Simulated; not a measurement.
CH₅AlS₂ (charge −1): single-point calculation

System: CH₅AlS₂, charge −1, multiplicity 3.
Method: UKS B3LYP/ANO-RCC-VTZP.

The geometry comes from this level: PBE0-D4/def2-TZVP.

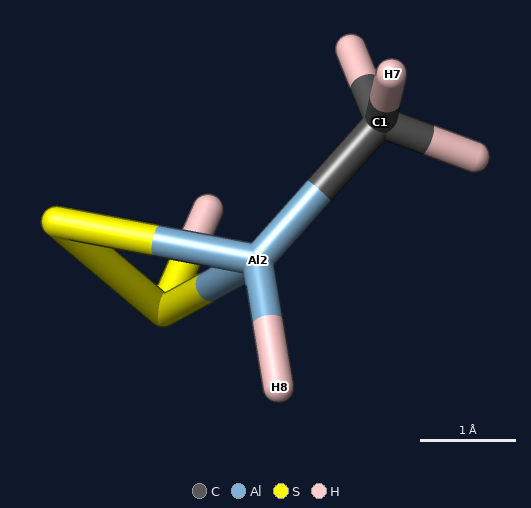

*The structure as given in the input (stick view, seen at a tilt; atoms are numbered from 1 in the order of the input). Sticks mark near contacts.*

**Input**
```yaml
crystal:
  periodic: [false, false, false]
  atoms:
    - {symbol: C, position_ang: [-0.281878, 0.779856, -1.094699]}
    - {symbol: Al, position_ang: [0.483468, -0.774109, -0.200744]}
    - {symbol: S, position_ang: [1.702559, -0.424012, 1.662638]}
    - {symbol: S, position_ang: [-0.263414, -0.952550, 2.107297]}
    - {symbol: H, position_ang: [-1.274051, 0.560472, -1.499997]}
    - {symbol: H, position_ang: [-0.366610, 1.641274, -0.427344]}
    - {symbol: H, position_ang: [0.347738, 1.081564, -1.938136]}
    - {symbol: H, position_ang: [0.577031, -2.227113, -0.817680]}
    - {symbol: H, position_ang: [-0.836344, 0.268318, 2.191568]}
basis:
  gaussian: {orbitals: ANO-RCC-VTZP}
total_charge: -1
magnetization: {spin_polarized: true, initial_magnetization: 2}
hamiltonian: {xc: {name: B3LYP}}
```

Hardware: 2 threads of Intel Xeon @ 2.50GHz, 11 GiB of memory available, shared host.

Launched with:
```bash
dft run in.yaml --threads 2 --pin off --events-out ev --progress --plain --max-ram 4352MiB
```

**What the program printed**
```
Error: a molecule whose nuclei and cores have a total charge of 56 cannot have a net charge of -1 together with 2 unpaired electrons
```

**What the run reported**

```json
{"quantity": "outcome", "value": "refused by the program"}
```

The input was spoiled on purpose: the charge and multiplicity don't fit the number of electrons. The program refused the input: “a molecule whose nuclei and cores have a total charge of 56 cannot have a net charge of -1 together with 2 unpaired electrons”

Run time: the run behind this (9 atoms in its input) lasted 0.05 s of wall time on 2 threads of Intel Xeon Platinum 8175M. The machine was shared, so the time is rough. The program was a development build.
